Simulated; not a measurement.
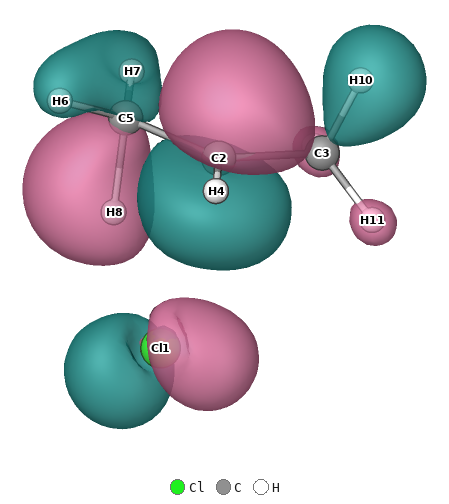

The picture shows: Cl···C3H7. The LUMO at ±0.1 Å⁻³ᐟ² (teal and pink are the two phases), seen across its widest extent.

A transition-state structure; geometry: PBE0-D4/def2-TZVP.

All numbers below come from RKS PBE0-D4/def2-TZVPP.

The calculation's input:

```
crystal:
  periodic: [false, false, false]
  atoms:
    - {symbol: Cl, position_ang: [-2.088645, 0.516704, 1.181055]}
    - {symbol: C, position_ang: [0.313508, -0.163551, 0.380099]}
    - {symbol: C, position_ang: [-0.048654, -1.188548, -0.605738]}
    - {symbol: H, position_ang: [0.455170, -0.480914, 1.407632]}
    - {symbol: C, position_ang: [0.559457, 1.172383, 0.053185]}
    - {symbol: H, position_ang: [1.130644, 1.778248, 0.748119]}
    - {symbol: H, position_ang: [0.607496, 1.442024, -0.996903]}
    - {symbol: H, position_ang: [-0.623799, 1.294047, 0.423925]}
    - {symbol: H, position_ang: [-0.503524, -0.751337, -1.494193]}
    - {symbol: H, position_ang: [0.895008, -1.666162, -0.912915]}
    - {symbol: H, position_ang: [-0.696861, -1.952796, -0.184166]}
basis:
  gaussian: {orbitals: def2-TZVPP}
hamiltonian: {xc: pbe0, dispersion: d4}
output: {orbitals: {seedname: orbitals}}
```

Launched as:

```sh
dft run in.yaml --threads 4 --pin off --events-out ev --progress --plain --max-ram 9574MiB
```

What is the character of this orbital?

Answer. It lies mainly on C2 (about 45 %), Cl1 (about 15 %), C5 (about 10 %), H8 (about 10 %) and C3 (about 5 %). Its energy is −2.63 eV.

The PBE0-D4/def2-TZVPP run behind this (11 atoms in its input) took 2 s of wall time on 4 threads of Arm Neoverse V2. The host was shared with other jobs. The program was a development build.
